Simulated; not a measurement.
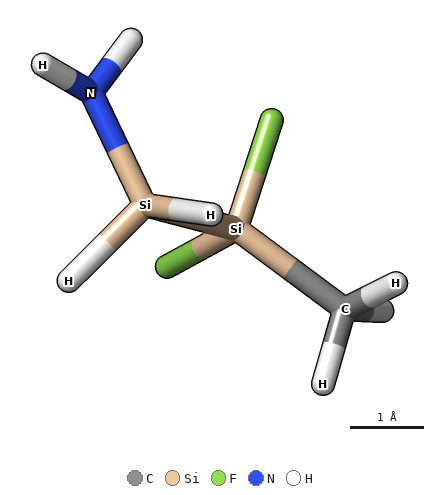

Fig. 1: The structure as given in the input (stick view, seen at a tilt). Bond lengths as drawn: C–H 1.10 Å, C–Si 1.86 Å, F–Si 1.63 to 1.64 Å, H–N 1.02 Å, H–Si 1.49 to 1.50 Å, N–Si 1.73 Å and Si–Si 2.35 Å.

## Nudged elastic band of CH7F2NSi2

System: CH7F2NSi2.
Method: RKS B3LYP-D4/def2-SVP.

It belongs to a series of runs on one base structure; here: band between the two ends.

## Input file
```yaml
crystal:
  periodic: [false, false, false]
  atoms:
    - { symbol: C, position_ang: [0.302189, -2.311081, 0.05057] }
    - { symbol: Si, position_ang: [-0.518775, -0.688751, -0.341762] }
    - { symbol: F, position_ang: [-2.122251, -0.860816, -0.112747] }
    - { symbol: F, position_ang: [-0.336219, -0.382855, -1.93859] }
    - { symbol: Si, position_ang: [0.250351, 1.250474, 0.735346] }
    - { symbol: "N", position_ang: [-0.172072, 2.520491, -0.36704] }
    - { symbol: H, position_ang: [-0.129353, -3.121771, -0.558968] }
    - { symbol: H, position_ang: [0.16451, -2.56968, 1.113133] }
    - { symbol: H, position_ang: [1.383938, -2.260898, -0.152816] }
    - { symbol: H, position_ang: [1.712195, 1.074057, 1.043928] }
    - { symbol: H, position_ang: [-0.426636, 1.46709, 2.047647] }
    - { symbol: H, position_ang: [-0.069766, 2.350938, -1.363321] }
    - { symbol: H, position_ang: [-0.017613, 3.498102, -0.14068] }
basis:
  gaussian: { orbitals: def2-SVP }
hamiltonian:
  xc: b3lyp
  dispersion: d4
neb:
  order_check: false
  images: 5
  f_tol: 0.05
  max_iterations: 60
  final_atoms:
    - { symbol: C, position_ang: [-0.27954889, -2.04455307, 0.35303872] }
    - { symbol: Si, position_ang: [0.22399569, -0.72213193, -0.8538142] }
    - { symbol: F, position_ang: [-1.04035955, -0.4378068, -1.8511082] }
    - { symbol: F, position_ang: [1.41997533, -1.29442654, -1.80106399] }
    - { symbol: Si, position_ang: [0.77469126, 1.35432672, 0.08215472] }
    - { symbol: "N", position_ang: [-0.76403272, 1.93915652, 0.65743031] }
    - { symbol: H, position_ang: [-0.65574595, -2.93651978, -0.1736947] }
    - { symbol: H, position_ang: [-1.07652449, -1.66364687, 1.01181615] }
    - { symbol: H, position_ang: [0.57268509, -2.34479066, 0.98359154] }
    - { symbol: H, position_ang: [1.50461879, 2.20648439, -0.91420326] }
    - { symbol: H, position_ang: [1.67693993, 1.19146827, 1.26064124] }
    - { symbol: H, position_ang: [-1.53631671, 1.96347915, -0.00413532] }
    - { symbol: H, position_ang: [-0.79987978, 2.75426061, 1.26404699] }
  initial_path:
    images:
      - { positions_ang: [[0.302189, -2.311081, 0.05057], [-0.518775, -0.688751, -0.341762], [-2.122251, -0.860816, -0.112747], [-0.336219, -0.382855, -1.93859], [0.250351, 1.250474, 0.735346], [-0.172072, 2.520491, -0.36704], [-0.129353, -3.121771, -0.558968], [0.16451, -2.56968, 1.113133], [1.383938, -2.260898, -0.152816], [1.712195, 1.074057, 1.043928], [-0.426636, 1.46709, 2.047647], [-0.069766, 2.350938, -1.363321], [-0.017613, 3.498102, -0.14068]] }
      - { positions_ang: [[0.1997776, -2.29256169, 0.16382669], [-0.42211541, -0.72605334, -0.50174648], [-2.01033951, -0.81133068, -0.50925911], [0.02805027, -0.61861212, -1.98904529], [0.32482425, 1.22352139, 0.56006171], [-0.33411949, 2.49979958, -0.12493412], [-0.1939089, -3.13092614, -0.40424742], [-0.09394555, -2.39801937, 1.16144522], [1.25396783, -2.27451301, 0.13777372], [1.68333116, 1.30605257, 0.52878497], [0.03542342, 1.27980087, 1.90781884], [-0.34869297, 2.49177801, -1.09671766], [-0.10175469, 3.4163639, 0.18093893]] }
      - { positions_ang: [[0.09736619, -2.27404237, 0.27708338], [-0.32545581, -0.76335567, -0.66173096], [-1.89842802, -0.76184535, -0.90577123], [0.39231954, -0.85436924, -2.03950058], [0.3992975, 1.19656879, 0.38477743], [-0.49616698, 2.47910817, 0.11717176], [-0.25846481, -3.14008127, -0.24952684], [-0.3524011, -2.22635874, 1.20975745], [1.12399766, -2.28812801, 0.42836343], [1.65446733, 1.53804814, 0.01364195], [0.49748283, 1.09251173, 1.76799068], [-0.62761995, 2.63261802, -0.83011432], [-0.18589639, 3.3346258, 0.50255785]] }
      - { positions_ang: [[-0.00504521, -2.25552306, 0.39034008], [-0.22879622, -0.80065801, -0.82171545], [-1.78651653, -0.71236003, -1.30228334], [0.75658882, -1.09012635, -2.08995587], [0.47377075, 1.16961618, 0.20949314], [-0.65821447, 2.45841675, 0.35927764], [-0.32302071, -3.14923641, -0.09480626], [-0.61085665, -2.05469811, 1.25806967], [0.99402749, -2.30174302, 0.71895315], [1.62560349, 1.77004371, -0.50150108], [0.95954225, 0.9052226, 1.62816251], [-0.90654692, 2.77345804, -0.56351098], [-0.27003808, 3.2528877, 0.82417678]] }
      - { positions_ang: [[-0.09654644, -2.18519973, 0.37790629], [-0.07786558, -0.77448265, -0.83241503], [-1.53779754, -0.62084229, -1.48522496], [0.97771766, -1.15822642, -1.99365858], [0.57407759, 1.23118636, 0.167047], [-0.69348722, 2.28533001, 0.45866186], [-0.43392912, -3.07833086, -0.1211024], [-0.76607926, -1.9243477, 1.17598517], [0.85358002, -2.31609223, 0.80716595], [1.58527526, 1.91552393, -0.63906847], [1.19867481, 1.00063782, 1.50565542], [-1.11647018, 2.50346507, -0.37705243], [-0.44665198, 3.08667867, 0.97080018]] }
      - { positions_ang: [[-0.18804767, -2.1148764, 0.36547251], [0.07306506, -0.74830729, -0.84311462], [-1.28907854, -0.52932454, -1.66816658], [1.19884649, -1.22632648, -1.89736129], [0.67438442, 1.29275654, 0.12460086], [-0.72875997, 2.11224327, 0.55804609], [-0.54483754, -3.00742532, -0.14739855], [-0.92130187, -1.79399728, 1.09390066], [0.71313255, -2.33044145, 0.89537874], [1.54494702, 2.06100416, -0.77663587], [1.43780737, 1.09605305, 1.38314833], [-1.32639345, 2.23347211, -0.19059388], [-0.62326588, 2.92046964, 1.11742359]] }
      - { positions_ang: [[-0.27954889, -2.04455307, 0.35303872], [0.22399569, -0.72213193, -0.8538142], [-1.04035955, -0.4378068, -1.8511082], [1.41997533, -1.29442654, -1.80106399], [0.77469126, 1.35432672, 0.08215472], [-0.76403272, 1.93915652, 0.65743031], [-0.65574595, -2.93651978, -0.1736947], [-1.07652449, -1.66364687, 1.01181615], [0.57268509, -2.34479066, 0.98359154], [1.50461879, 2.20648439, -0.91420326], [1.67693993, 1.19146827, 1.26064124], [-1.53631671, 1.96347915, -0.00413532], [-0.79987978, 2.75426061, 1.26404699]] }
```

Launch command:
```bash
dft run input.yaml --threads 2 --pin off --max-ram 3072MiB --backend cpu --events-out ev --progress --plain --runs-dir out
```

## What the program printed
```
Engine: dft, aarch64-unknown-linux-gnu
Functional definition: B3LYP
  parameter a0 = 0.2
  parameter ax = 0.72
  parameter ac = 0.81
  exchange = (1 - a0 - ax)*slater_x + ax*b88_x + a0*exact_x
  correlation = (1 - ac)*vwn_rpa_c + ac*lyp_c
1322 factors; integrals over basis functions are off by at most 5.1e-4 eV
mean field evaluation 1: about -23812.2922 eV, gradient 7.8e1 eV
mean field evaluation 2: about -23796.7845 eV, gradient 1.1e2 eV
mean field evaluation 4: about -23824.1696 eV, gradient 5.3e0 eV
mean field evaluation 8: about -23824.2452 eV, gradient 2.4e-2 eV
mean field evaluation 16: about -23824.2452 eV, gradient 1.8e-5 eV
mean field -23824.24523381 eV, -875.5248636892 hartree, gradient 1.8e-5 eV, S^2 0.000000; 0 other end points of the search recorded, 0 dependent functions left out
the calculation of the forces begins
reference -23824.24551897 eV, -875.5248741686 hartree; 33, 33 occupied and 94, 94 virtual orbitals, 1322 factors
1322 factors; integrals over basis functions are off by at most 6.2e-4 eV
mean field -23824.25831375 eV, -875.5253443679 hartree, gradient 6.4e-5 eV, S^2 0.000000; 0 other end points of the search recorded, 0 dependent functions left out
[... from here on the field's lines of each further geometry are left out, up to the last ...]
NEB iter   1: max|band force component| = 4.183e0 eV/Å  barrier→ = 1.5263 eV  barrier← = 1.5419 eV  Δτ_max = 0.2000 Å  (176 SCF iters)
NEB iter   2: max|band force component| = 2.096e0 eV/Å  barrier→ = 0.3164 eV  barrier← = 0.3320 eV  Δτ_max = 0.2000 Å  (137 SCF iters)
NEB iter   3: max|band force component| = 7.037e-1 eV/Å  barrier→ = 0.0997 eV  barrier← = 0.1153 eV  Δτ_max = 0.1200 Å  (138 SCF iters)
NEB iter   4: max|band force component| = 4.309e-1 eV/Å  barrier→ = 0.0658 eV  barrier← = 0.0814 eV  CI = image 3  Δτ_max = 0.1374 Å  (126 SCF iters)
NEB iter   5: max|band force component| = 3.794e-1 eV/Å  barrier→ = 0.0502 eV  barrier← = 0.0658 eV  CI = image 3  Δτ_max = 0.1108 Å  (122 SCF iters)
NEB iter   6: max|band force component| = 2.108e-1 eV/Å  barrier→ = 0.0405 eV  barrier← = 0.0561 eV  CI = image 3  Δτ_max = 0.0826 Å  (122 SCF iters)
NEB iter   7: max|band force component| = 1.247e-1 eV/Å  barrier→ = 0.0356 eV  barrier← = 0.0511 eV  CI = image 3  Δτ_max = 0.0889 Å  (125 SCF iters)
NEB iter   8: max|band force component| = 5.424e-2 eV/Å  barrier→ = 0.0356 eV  barrier← = 0.0512 eV  CI = image 3  Δτ_max = 0.0546 Å  (122 SCF iters)
NEB iter   9: max|band force component| = 7.326e-2 eV/Å  barrier→ = 0.0359 eV  barrier← = 0.0515 eV  CI = image 3  Δτ_max = 0.0274 Å  (120 SCF iters)
the calculation of the forces begins
reference -23824.24934359 eV, -875.5250147208 hartree; 33, 33 occupied and 94, 94 virtual orbitals, 1322 factors
1322 factors; integrals over basis functions are off by at most 5.4e-4 eV
mean field -23824.21287159 eV, -875.5236743995 hartree, gradient 6.3e-5 eV, S^2 0.000000; 1 other end points of the search recorded, 0 dependent functions left out
the calculation of the forces begins
reference -23824.21315965 eV, -875.5236849853 hartree; 33, 33 occupied and 94, 94 virtual orbitals, 1322 factors
NEB iter  10: max|band force component| = 4.865e-2 eV/Å  barrier→ = 0.0354 eV  barrier← = 0.0510 eV  CI = image 3  Δτ_max = 0.0000 Å  (248 SCF iters)
```

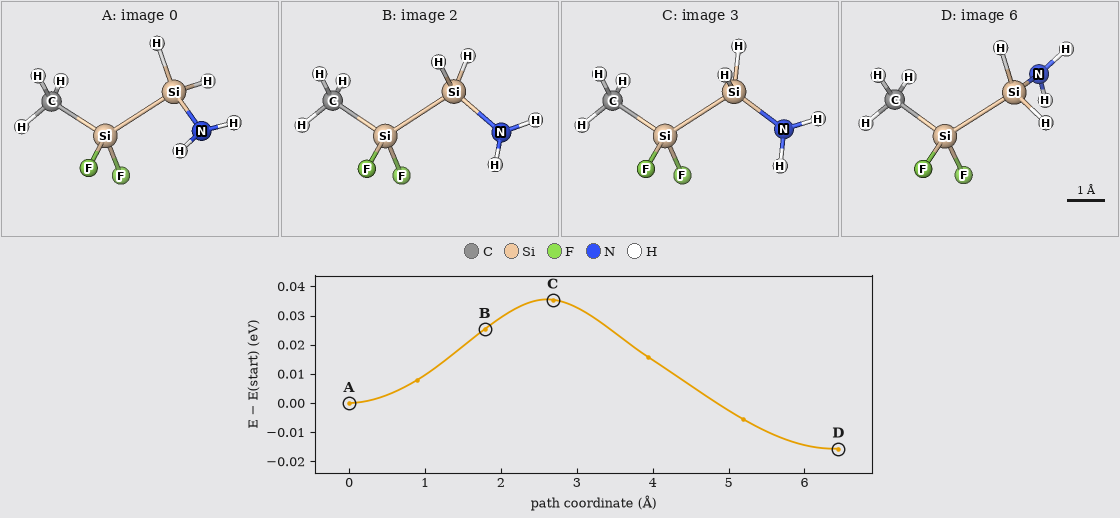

Fig. 2: Images of the last band (counted from 0; ball-and-stick, seen at a tilt) above the energy along the path; the line is a cubic interpolation that uses the forces. The highest image is number 3, 0.035 eV above the start and 0.051 eV above the end (the climbing image); the end lies 0.016 eV below the start. The path is 6.45 Å long. The band converged in 10 iterations.

```
Total energy: -23824.69068158 eV, -875.5412335928 hartree
Atom 0 at     0.082043    -2.318343     0.265416 Å, force     0.002903    -0.006432    -0.005401 eV/Å
Atom 1 at    -0.256616    -0.697791    -0.583296 Å, force     0.001433     0.009255     0.002839 eV/Å
Atom 2 at    -1.868080    -0.526043    -0.769967 Å, force    -0.001837    -0.000784     0.000118 eV/Å
Atom 3 at     0.334320    -0.778435    -2.102298 Å, force     0.004471    -0.002733     0.008177 eV/Å
Atom 4 at     0.570387     1.251106     0.442271 Å, force    -0.006246    -0.014989    -0.013760 eV/Å
Atom 5 at    -0.519765     2.531535     0.023958 Å, force    -0.013468     0.009042    -0.019705 eV/Å
Atom 6 at    -0.318937    -3.155304    -0.329719 Å, force     0.001127     0.002902     0.006698 eV/Å
Atom 7 at    -0.387442    -2.343774     1.262025 Å, force     0.002060     0.003956    -0.005096 eV/Å
Atom 8 at     1.165971    -2.474817     0.391980 Å, force    -0.008753     0.003639    -0.003248 eV/Å
Atom 9 at     2.002037     1.414116     0.018979 Å, force     0.000314     0.007901     0.006833 eV/Å
Atom 10 at     0.600848     1.068450     1.925961 Å, force     0.005971     0.003668     0.005302 eV/Å
Atom 11 at    -1.017689     2.506827    -0.860018 Å, force    -0.000500    -0.000788     0.010151 eV/Å
Atom 12 at    -0.366580     3.487775     0.329407 Å, force     0.012524    -0.014637     0.007090 eV/Å
Dipole moment:     0.137442     0.137405     0.239432 e Å
this run last wrote the band of iteration 10 to [file]
```

## The last band as extended XYZ (Å, eV, eV/Å)
```
13
Properties=species:S:1:pos:R:3:forces:R:3 image=0 energy=-23824.72581
C     0.3022   -2.3111    0.0506    0.0014  -0.0015  -0.0005
Si   -0.5188   -0.6888   -0.3418    0.0026  -0.0025   0.0002
F    -2.1223   -0.8608   -0.1127   -0.0029   0.0016   0.0009
F    -0.3362   -0.3829   -1.9386    0.0001   0.0019  -0.0008
Si    0.2504    1.2505    0.7353    0.0019   0.0001   0.0025
N    -0.1721    2.5205   -0.3670   -0.0003  -0.0028   0.0054
H    -0.1294   -3.1218   -0.5590    0.0008   0.0009   0.0011
H     0.1645   -2.5697    1.1131   -0.0001  -0.0001   0.0000
H     1.3839   -2.2609   -0.1528   -0.0008  -0.0005   0.0000
H     1.7122    1.0741    1.0439   -0.0011  -0.0018  -0.0008
H    -0.4266    1.4671    2.0476   -0.0012  -0.0012   0.0009
H    -0.0698    2.3509   -1.3633    0.0006   0.0046  -0.0033
H    -0.0176    3.4981   -0.1407   -0.0009   0.0012  -0.0056
13
Properties=species:S:1:pos:R:3:forces:R:3 image=1 energy=-23824.71797
C     0.2401   -2.3393    0.1396    0.0047  -0.0014   0.0034
Si   -0.4348   -0.7048   -0.4396   -0.0027   0.0044  -0.0109
F    -2.0604   -0.7661   -0.3478    0.0041  -0.0015   0.0096
F    -0.1004   -0.5268   -2.0297   -0.0038  -0.0015   0.0059
Si    0.3460    1.2371    0.6227   -0.0089  -0.0012   0.0019
N    -0.3136    2.5749   -0.2646    0.0083   0.0009  -0.0017
H    -0.1708   -3.1636   -0.4661    0.0014   0.0024   0.0000
H    -0.0335   -2.5179    1.1926    0.0055  -0.0006  -0.0083
H     1.3390   -2.3650    0.0606   -0.0062   0.0036  -0.0032
H     1.8456    1.1415    0.6986   -0.0053  -0.0028   0.0055
H    -0.1401    1.3050    2.0325   -0.0018   0.0043  -0.0012
H    -0.2641    2.5689   -1.2794    0.0048  -0.0025   0.0088
H    -0.2323    3.5214    0.0954   -0.0001  -0.0041  -0.0099
13
Properties=species:S:1:pos:R:3:forces:R:3 image=2 energy=-23824.70047
C     0.1704   -2.3386    0.2130    0.0042  -0.0090  -0.0005
Si   -0.3481   -0.7112   -0.5243   -0.0122   0.0196  -0.0198
F    -1.9761   -0.6685   -0.5791   -0.0019  -0.0047   0.0188
F     0.1266   -0.6654   -2.0864    0.0038  -0.0036   0.0031
Si    0.4494    1.2369    0.5190   -0.0175  -0.0141  -0.0113
N    -0.4404    2.5812   -0.1224    0.0083   0.0092   0.0154
H    -0.2230   -3.1747   -0.3882    0.0023  -0.0003   0.0010
H    -0.2190   -2.4387    1.2391    0.0052  -0.0023  -0.0004
H     1.2682   -2.4266    0.2506    0.0004   0.0042  -0.0041
H     1.9420    1.2561    0.3392    0.0001  -0.0028   0.0072
H     0.2100    1.1622    1.9914   -0.0022   0.0069   0.0039
H    -0.6118    2.6470   -1.1211    0.0152  -0.0032  -0.0037
H    -0.3278    3.5056    0.2839   -0.0058   0.0001  -0.0097
13
Properties=species:S:1:pos:R:3:forces:R:3 image=3 energy=-23824.69039
C     0.0820   -2.3183    0.2654    0.0029  -0.0064  -0.0054
Si   -0.2566   -0.6978   -0.5833    0.0014   0.0093   0.0028
F    -1.8681   -0.5260   -0.7700   -0.0018  -0.0008   0.0001
F     0.3343   -0.7784   -2.1023    0.0045  -0.0027   0.0082
Si    0.5704    1.2511    0.4423   -0.0062  -0.0150  -0.0138
N    -0.5198    2.5315    0.0240   -0.0135   0.0090  -0.0197
H    -0.3189   -3.1553   -0.3297    0.0011   0.0029   0.0067
H    -0.3874   -2.3438    1.2620    0.0021   0.0040  -0.0051
H     1.1660   -2.4748    0.3920   -0.0088   0.0036  -0.0032
H     2.0020    1.4141    0.0190    0.0003   0.0079   0.0068
H     0.6008    1.0684    1.9260    0.0060   0.0037   0.0053
H    -1.0177    2.5068   -0.8600   -0.0005  -0.0008   0.0102
H    -0.3666    3.4878    0.3294    0.0125  -0.0146   0.0071
13
Properties=species:S:1:pos:R:3:forces:R:3 image=4 energy=-23824.70996
C    -0.0464   -2.2593    0.3152   -0.0012  -0.0036  -0.0093
Si   -0.0852   -0.6782   -0.6624   -0.0237   0.0276  -0.0075
F    -1.6321   -0.3445   -1.0803   -0.0015  -0.0072   0.0025
F     0.6848   -0.9372   -2.0755    0.0179  -0.0055   0.0073
Si    0.7123    1.2932    0.3471    0.0232  -0.0480  -0.0205
N    -0.6301    2.3770    0.2106   -0.0106  -0.0284  -0.0116
H    -0.4779   -3.0876   -0.2700   -0.0023  -0.0040   0.0045
H    -0.6170   -2.1579    1.2520   -0.0054   0.0070   0.0006
H     0.9918   -2.5244    0.5734   -0.0005  -0.0024   0.0030
H     1.9798    1.7098   -0.3374    0.0037   0.0243   0.0192
H     1.0753    1.0335    1.7759    0.0113   0.0213  -0.0037
H    -1.3506    2.1773   -0.4754   -0.0193   0.0170   0.0120
H    -0.5840    3.3635    0.4414    0.0083   0.0020   0.0034
13
Properties=species:S:1:pos:R:3:forces:R:3 image=5 energy=-23824.73130
C    -0.1613   -2.1657    0.3572   -0.0014  -0.0024  -0.0045
Si    0.0663   -0.6981   -0.7621   -0.0088   0.0055  -0.0011
F    -1.3727   -0.3438   -1.4569    0.0027  -0.0013  -0.0029
F     1.0457   -1.1400   -1.9870    0.0084  -0.0013   0.0030
Si    0.7714    1.3254    0.2028    0.0097  -0.0053  -0.0039
N    -0.7321    2.1617    0.4471   -0.0190   0.0066  -0.0034
H    -0.5746   -3.0201   -0.2032   -0.0018  -0.0006   0.0029
H    -0.8500   -1.9234    1.1823   -0.0039   0.0048   0.0005
H     0.8032   -2.4721    0.7933   -0.0010   0.0002   0.0035
H     1.7921    1.9835   -0.6785   -0.0006   0.0064  -0.0026
H     1.4343    1.0964    1.5223    0.0054   0.0028  -0.0029
H    -1.4405    2.0787   -0.2773    0.0022  -0.0070   0.0019
H    -0.7611    3.0830    0.8746    0.0082  -0.0082   0.0094
13
Properties=species:S:1:pos:R:3:forces:R:3 image=6 energy=-23824.74141
C    -0.2795   -2.0446    0.3530    0.0005   0.0019   0.0008
Si    0.2240   -0.7221   -0.8538   -0.0073  -0.0027  -0.0061
F    -1.0404   -0.4378   -1.8511    0.0042  -0.0004   0.0023
F     1.4200   -1.2944   -1.8011   -0.0029   0.0015   0.0036
Si    0.7747    1.3543    0.0822    0.0009   0.0059   0.0058
N    -0.7640    1.9392    0.6574    0.0003  -0.0038  -0.0094
H    -0.6557   -2.9365   -0.1737    0.0015  -0.0008   0.0000
H    -1.0765   -1.6636    1.0118    0.0010  -0.0001  -0.0001
H     0.5727   -2.3448    0.9836   -0.0008  -0.0020  -0.0005
H     1.5046    2.2065   -0.9142    0.0001   0.0013   0.0000
H     1.6769    1.1915    1.2606   -0.0009   0.0007   0.0002
H    -1.5363    1.9635   -0.0041    0.0003   0.0003   0.0045
H    -0.7999    2.7543    1.2640    0.0032  -0.0018  -0.0010
```

## Summary

| quantity | value |
| --- | --- |
| outcome | converged |
| highest image above the start | 0.035 eV |
| highest image above the end | 0.051 eV |
| hardware | 2 threads of Arm Neoverse V1, 24 GiB of memory available, shared host |
| wall time | 3.3 min (CPU time 6.5 min) |
| peak memory | 0.32 GiB |

Whether the highest image is a saddle point, and of what order, was not checked.
